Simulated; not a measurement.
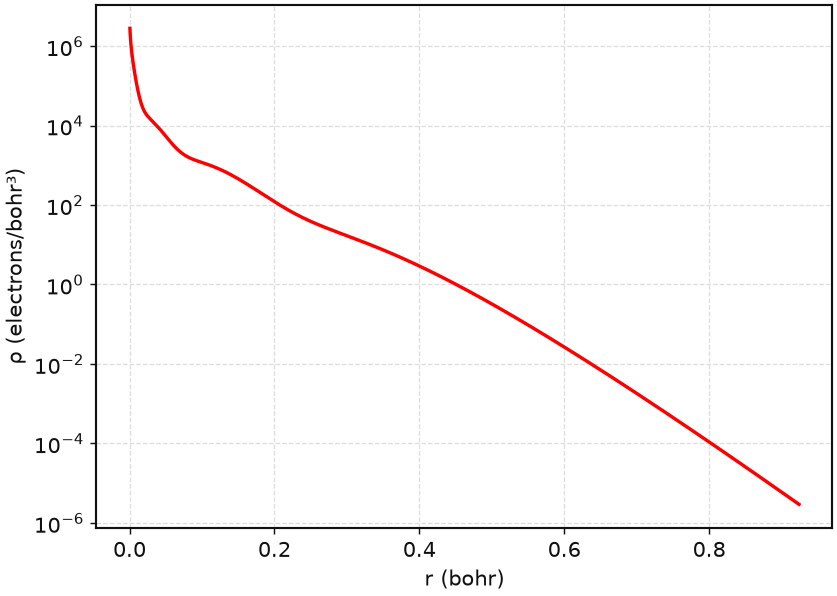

The Np⁶²⁺ ion in the configuration [Ar] 3d10 4s2 4p1 (high spin). All numbers are computed, not measured: scalar-relativistic Kohn-Sham, r2SCAN, spin-polarised, spherical densities, finite nucleus (the in-house radial solver).

The plot shows the electron density ρ(r) on a logarithmic scale.

> Describe it and give its main numbers.

The density falls from 2.8×10⁶ electrons/bohr³ at the inner end (r = 0.00054 bohr) to 0.001 at r = 0.721 bohr, a common measure of the size of an atom or ion. The steps in the slope mark the shells; the radial density has its minima at 0.017 and 0.077 bohr.

The run behind this needed 0.13 s of wall time on one thread (processor not recorded).
